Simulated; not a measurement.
A series of calculations on CH₄ClGa

Part 1: Relaxation

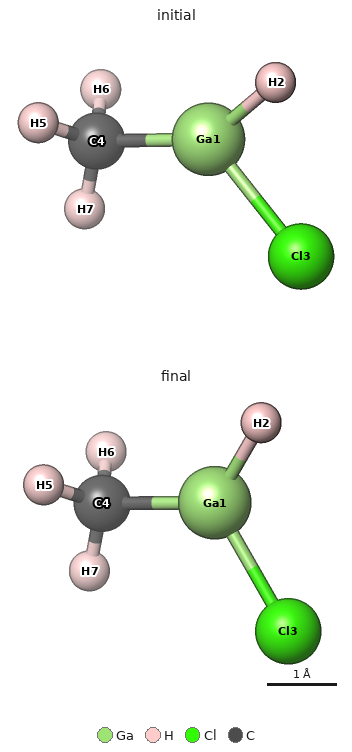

The structure of CH₄ClGa before (top) and after (bottom) a relaxation, at one scale.

A ball-and-stick model, seen at a tilt.

The run was meant to prepare an end point of a later path (reaction) calculation, from a guessed geometry; whether the relaxed structure still is that end point isn't judged here.

Method: RKS r2SCANh-D4/def2-SVP.

Input
```yaml
crystal:
  periodic: [false, false, false]
  atoms:
    - { symbol: Ga, position_ang: [-0.023702, -0.002709, 0.288985] }
    - { symbol: H, position_ang: [0.469498, -0.010271, 1.754833] }
    - { symbol: Cl, position_ang: [2.107079, 0.010254, -0.282939] }
    - { symbol: C, position_ang: [-1.534176, 0.001613, -0.922218] }
    - { symbol: H, position_ang: [-2.133926, -0.906585, -0.763163] }
    - { symbol: H, position_ang: [-2.180274, 0.865874, -0.708757] }
    - { symbol: H, position_ang: [-1.208498, 0.041824, -1.967242] }
basis:
  gaussian: { orbitals: def2-SVP }
hamiltonian:
  xc: r2scanh
  dispersion: d4
relax:
  f_tol: 0.03
  max_steps: 50
```

Run as
```bash
dft run input.yaml --threads 2 --pin off --max-ram 3072MiB --backend cpu --events-out ev --progress --plain --runs-dir out
```

Describe what moved and what it gained.

Answer. Over 4 geometry steps the energy falls by 9.22 kcal/mol. The largest force component goes from 1.2 to 0.013 eV/Å. The atom that moves furthest after the best rigid fit is H2 (0.37 Å). Largest moves by element: H 0.37 Å, Cl 0.33 Å, Ga 0.11 Å, C 0.09 Å. Near-neighbour distances that change, for instance: Ga1–Cl3 2.206 → 2.163 Å, Ga1–C4 1.936 → 1.946 Å, Ga1–H2 1.547 → 1.555 Å. Bond angles that change, for instance: H2–Ga1–Cl3 86.4° → 113.9°, H2–Ga1–C4 147.3° → 129.6°, Cl3–Ga1–C4 126.2° → 116.5°. The run took 20 s on 2 threads of Arm Neoverse V1, on a shared host, peak memory 0.19 GiB.

Part 2: Relaxation

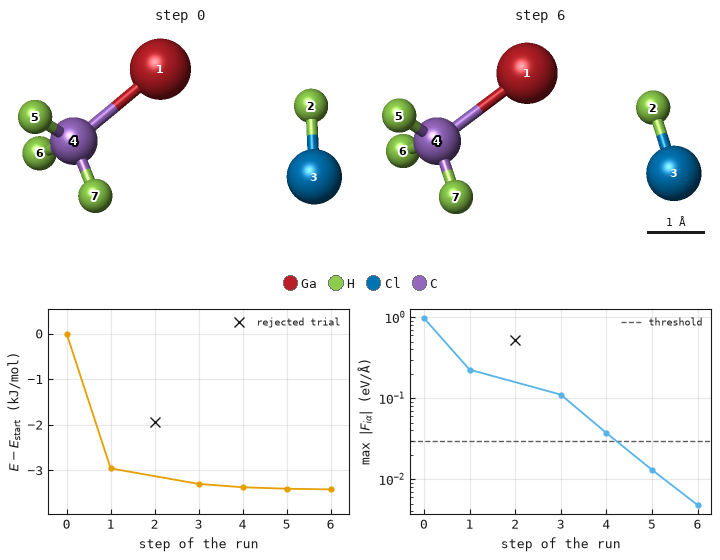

First and last geometry of a relaxation of CH4ClGa, with the history of the run. A ball-and-stick model, seen at a tilt.

The run was meant to prepare an end point of a later path (reaction) calculation, from a guessed geometry; whether the relaxed structure still is that end point isn't judged here.

Theory: RKS r2SCANh-D4/def2-SVP.

The input:
```yaml
crystal:
  periodic: [false, false, false]
  atoms:
    - { symbol: Ga, position_ang: [-1.017772, 0.002279, 0.880119] }
    - { symbol: H, position_ang: [1.705072, -0.025055, 1.378654] }
    - { symbol: Cl, position_ang: [2.356483, 0.023111, 0.214432] }
    - { symbol: C, position_ang: [-1.773795, -5.0e-05, -0.989317] }
    - { symbol: H, position_ang: [-2.366603, -0.910846, -1.18433] }
    - { symbol: H, position_ang: [-2.43715, 0.866859, -1.155497] }
    - { symbol: H, position_ang: [-0.970235, 0.043702, -1.744561] }
basis:
  gaussian: { orbitals: def2-SVP }
hamiltonian:
  xc: r2scanh
  dispersion: d4
relax:
  f_tol: 0.03
  max_steps: 50
```

Command:
```bash
dft run input.yaml --threads 2 --pin off --max-ram 3072MiB --backend cpu --events-out ev --progress --plain --runs-dir out
```

Read the history and describe the run.

Answer. It converged. The largest move after the best rigid fit is that of H2, 0.32 Å. Largest moves by element: H 0.32 Å, Ga 0.14 Å, Cl 0.06 Å, C 0.06 Å. Some distances before and after: Ga1–H2 2.768 → 2.333 Å, Ga1–Cl3 3.439 → 3.257 Å, H2–Cl3 1.335 → 1.316 Å, Ga1–C4 2.017 → 2.010 Å. The energy falls by 3.42 kJ/mol in 5 accepted moves (6 points after the start). Largest force component: 0.98 eV/Å at the start, 0.0048 eV/Å at the end. The line search rejected the trial step at point 2 of the run, counted from 0. The run took 26 s on 2 threads of Arm Neoverse V1, with other jobs on the host, peak memory 0.18 GiB.

Limits of the set-up: the start holds two separate molecules, 2.8 Å apart at their closest, whose relative position is a soft coordinate.

Part 3: Path

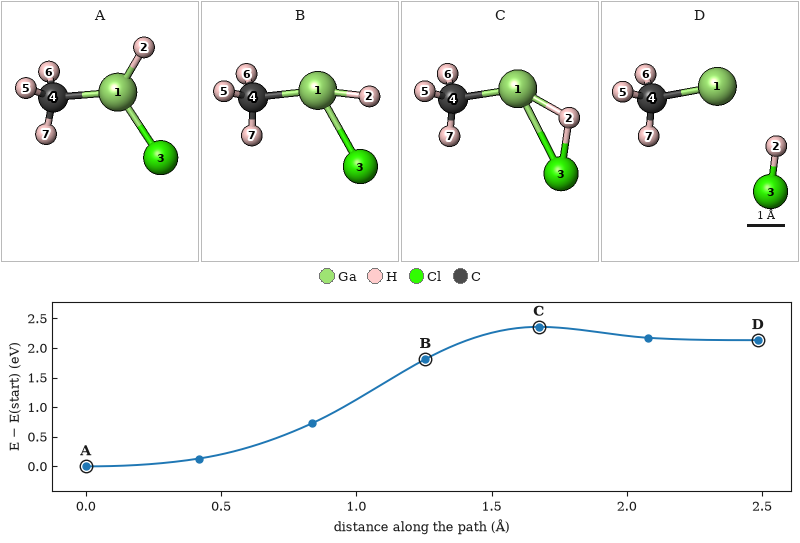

NEB run on CH₄ClGa. Images are numbered from 0 (start) to 6 (end). Frames A to D are images 0, 3, 4, 6. Style: ball-and-stick. Shown at a tilt.

Computed with RKS r2SCANh-D4/def2-SVP.

The input:
```yaml
crystal:
  periodic: [false, false, false]
  atoms:
    - { symbol: Ga, position_ang: [0.079191, -0.000965, 0.323171] }
    - { symbol: H, position_ang: [0.118152, -0.013088, 1.877611] }
    - { symbol: Cl, position_ang: [2.034507, 0.012006, -0.600949] }
    - { symbol: C, position_ang: [-1.449948, 0.001637, -0.880621] }
    - { symbol: H, position_ang: [-2.052834, -0.905094, -0.722314] }
    - { symbol: H, position_ang: [-2.098273, 0.864315, -0.666803] }
    - { symbol: H, position_ang: [-1.134794, 0.041188, -1.930598] }
basis:
  gaussian: { orbitals: def2-SVP }
hamiltonian:
  xc: r2scanh
  dispersion: d4
neb:
  order_check: false
  images: 5
  f_tol: 0.05
  max_iterations: 60
  final_atoms:
    - { symbol: Ga, position_ang: [-0.81389469, 0.00314633, 0.86940849] }
    - { symbol: H, position_ang: [1.50550609, 0.00036876, 1.11757299] }
    - { symbol: Cl, position_ang: [2.3539855, -0.00622455, 0.11216699] }
    - { symbol: C, position_ang: [-1.74854902, 0.00135557, -0.9103117] }
    - { symbol: H, position_ang: [-2.34967757, -0.91363505, -1.04529865] }
    - { symbol: H, position_ang: [-2.42979938, 0.86344391, -1.00656764] }
    - { symbol: H, position_ang: [-1.02156992, 0.05154402, -1.73747349] }
  initial_path:
    images:
      - { positions_ang: [[0.079191, -0.000965, 0.323171], [0.118152, -0.013088, 1.877611], [2.034507, 0.012006, -0.600949], [-1.449948, 0.001637, -0.880621], [-2.052834, -0.905094, -0.722314], [-2.098273, 0.864315, -0.666803], [-1.134794, 0.041188, -1.930598]] }
      - { positions_ang: [[0.05226021, -0.00059431, 0.2163672], [0.37932445, -0.00827159, 1.76005819], [2.15772856, 0.00790124, -0.2639672], [-1.53730985, 0.0010096, -0.91861257], [-2.12637206, -0.91350033, -0.73716348], [-2.17122282, 0.86953628, -0.67542976], [-1.25840749, 0.04391812, -1.98175538]] }
      - { positions_ang: [[0.02532943, -0.00022362, 0.1095634], [0.64049691, -0.00345519, 1.64250538], [2.28095011, 0.00379649, 0.07301459], [-1.62467171, 0.00038219, -0.95660414], [-2.19991012, -0.92190666, -0.75201295], [-2.24417264, 0.87475755, -0.68405652], [-1.38202098, 0.04664824, -2.03291277]] }
      - { positions_ang: [[-0.00160136, 0.00014706, 0.0027596], [0.90166936, 0.00136122, 1.52495258], [2.40417167, -0.00030827, 0.40999639], [-1.71203356, -0.00024521, -0.99459572], [-2.27344817, -0.93031299, -0.76686243], [-2.31712246, 0.87997883, -0.69268327], [-1.50563448, 0.04937835, -2.08407015]] }
      - { positions_ang: [[-0.2723658, 0.00114682, 0.29164256], [1.10294827, 0.0010304, 1.38915938], [2.38744294, -0.00228036, 0.31071992], [-1.72420538, 0.00028838, -0.96650104], [-2.29885797, -0.92475368, -0.8596745], [-2.35468143, 0.87446719, -0.79731139], [-1.34427962, 0.05010024, -1.96853793]] }
      - { positions_ang: [[-0.54313025, 0.00214658, 0.58052553], [1.30422718, 0.00069958, 1.25336618], [2.37071422, -0.00425246, 0.21144346], [-1.7363772, 0.00082198, -0.93840637], [-2.32426777, -0.91919436, -0.95248658], [-2.39224041, 0.86895555, -0.90193952], [-1.18292477, 0.05082213, -1.85300571]] }
      - { positions_ang: [[-0.81389469, 0.00314633, 0.86940849], [1.50550609, 0.00036876, 1.11757299], [2.3539855, -0.00622455, 0.11216699], [-1.74854902, 0.00135557, -0.9103117], [-2.34967757, -0.91363505, -1.04529865], [-2.42979938, 0.86344391, -1.00656764], [-1.02156992, 0.05154402, -1.73747349]] }
```

Run as
```bash
dft run input.yaml --threads 2 --pin off --max-ram 3072MiB --backend cpu --events-out ev --progress --plain --runs-dir out
```

**Describe the mechanism and the energy profile.**

Breaking: Ga1–Cl3 (2.16 → 2.64 at the top → 3.26 Å), Ga1–H2 (1.55 → 1.68 at the top → 2.33 Å). Forming: H2–Cl3 (3.13 → 1.63 at the top → 1.32 Å). The energy climbs by 2.36 eV to image 4 and then falls by 0.22 eV, so the end point sits at +2.13 eV. The band converged in 9 iterations. The largest component of the band force went from 3.4 to 0.024 eV/Å. The climbing image converged on the top of the path. Its vibrational analysis gives 2 imaginary modes over 30i cm⁻¹, so it isn't confirmed as a transition state.

The run took 2.7 min on 2 threads of Arm Neoverse V1, with other jobs on the host, peak memory 0.19 GiB.
